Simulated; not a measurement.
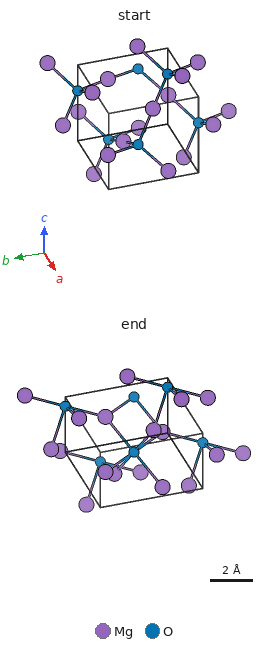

The structure of crystalline Mg2O (built on the random type) (coarse preliminary run) before (top) and after (bottom) a relaxation, at one scale.

A ball-and-stick model of the cell of the calculation, seen from a free direction.

Case: random cell with space group P4_2nm (No. 102).

Level of theory: DFT PBE, scalar-relativistic, plane waves, PAW.

Input
```yaml
crystal:
  lattice:
    - [4.5749895638, 0.0, 0.0]
    - [0.0, 4.5749895638, 0.0]
    - [0.0, 0.0, 4.3431892413]
  atoms:
    - { symbol: Mg, position: [0.25, 0.25, 0.4185288392] }
    - { symbol: Mg, position: [0.75, 0.75, 0.4185288392] }
    - { symbol: Mg, position: [0.75, 0.25, 0.9185288392] }
    - { symbol: Mg, position: [0.25, 0.75, 0.9185288392] }
    - { symbol: O, position: [0.5, 0.5, 0.1592561084] }
    - { symbol: O, position: [0.0, 0.0, 0.6592561084] }
basis:
  ecutwfc: 420
kpoints:
  mp_grid: { grid: [4, 4, 4] }
hamiltonian:
  xc: pbe
scf:
  occupations: { method: gaussian, width: 0.1 }
  lower_state_search: "off"
output:
  forces: true
  stress: true
  eigenvalues: true
relax:
  adjacent_minimum: "off"
  f_tol: 0.04
  max_steps: 70
  cell: { stress_tol: 0.4 }
```

Command:
```bash
dft run input.yaml --threads 1 --pin off --max-ram 2560MiB --backend cpu --events-out ev --progress --plain --runs-dir out
```

Summarise the run.

The energy falls by 204 meV per atom in 23 accepted moves (26 points after the start). Largest force component: 0.36 eV/Å at the start, 0.01 eV/Å at the end. Pressure: 10.88 GPa at the start and 0.18 GPa at the end. The line search rejected the trial step at point 23 of the run, counted from 0. At 2 points the geometry stayed and the basis and grid were re-selected for the new cell (energy shift of 17.9 meV per atom at most each time). The largest moves relative to the cell, 0.54 Å, are those of O5 and O6. O5 goes along +c. Largest moves by element: O 0.54 Å, Mg 0.41 Å. The volume changes by −5.7 %, with a = b 4.575 → 5.212 Å (+13.9 %), c 4.343 → 3.157 Å (−27.3 %). Near-neighbour distances that change, for instance: Mg1–O6 3.673 → 2.200 Å, Mg1–O6 (another image) 1.926 → 2.195 Å, Mg1–O5 1.971 → 2.156 Å. New near contacts form: Mg1–O6 (3.67 → 2.20 Å), Mg2–O6 (3.67 → 2.20 Å), Mg3–O5 (3.67 → 2.20 Å), Mg4–O5 (3.67 → 2.20 Å). Bond angles that change, for instance: Mg3–O6–Mg4 110.3° → 179.8°, O5–Mg3–O6 178.0° → 134.3°, Mg1–O6–Mg2 114.2° → 88.3°. The space group (tolerance 0.01 Å) goes from P4_2nm (No. 102) to P4_2/mnm (No. 136).

The PBE cell relaxation behind this (6 atoms in its input) took 1.7 min on one thread of Intel Xeon Platinum 8375C (Ice Lake), with a peak memory of 0.4 GiB. The host was shared, and the program was a development build.
